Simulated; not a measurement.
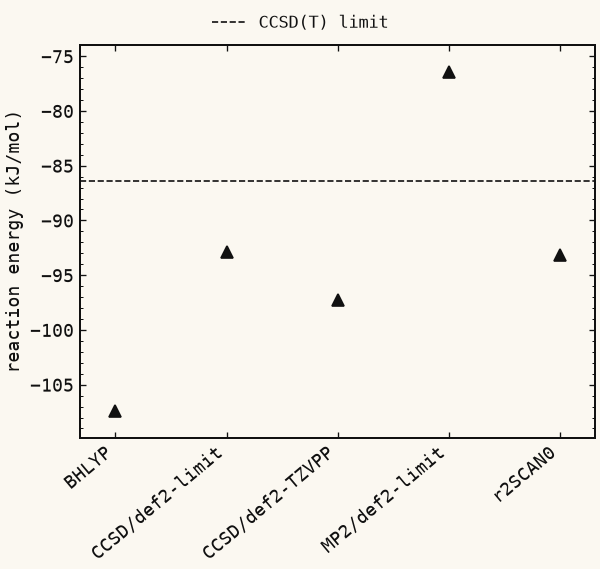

Electronic reaction energy of BSiH₅TeO₂ (OB(O)[Te][SiH3]) + SiH₄O (O[SiH3]) → BSiH₅O₃ (OB(O)O[SiH3]) + SiH₄Te ([SiH3][TeH]) (SMILES in brackets) at several levels (functionals in def2-TZVPP unless a basis is named), isolated molecules at PBE0-D4 triple-zeta geometries, minima by their frequencies, no zero-point or thermal terms. The line is frozen-core CCSD(T) at the basis limit (MP2 extrapolated from triple and quadruple zeta, plus CCSD(T) less MP2 in a smaller set). The distance of CCSD/def2-TZVPP to the limit includes basis error. Core potentials past Kr. The limit lies 4.4 kJ/mol from CCSD(T)/def2-TZVPP, so the line itself is uncertain by a part of that.

What range do the values span, the line included?

Answer. From −107.4 kJ/mol (BHLYP) to −76.5 kJ/mol (MP2/def2-limit).

Give the values.

Answer.
```
          level  kJ/mol  less CCSD(T) limit
          BHLYP  −107.4               −21.0
CCSD/def2-limit   −92.9                −6.6
CCSD/def2-TZVPP   −97.3               −10.9
 MP2/def2-limit   −76.5                 9.9
        r2SCAN0   −93.2                −6.8
  CCSD(T) limit   −86.4                 0.0
```

Caveats: outer-core shells are correlated without core-valence functions, which makes the correlated values less sure; spin-orbit coupling is left out, and with Te it can shift these values; one conformer of each flexible molecule.
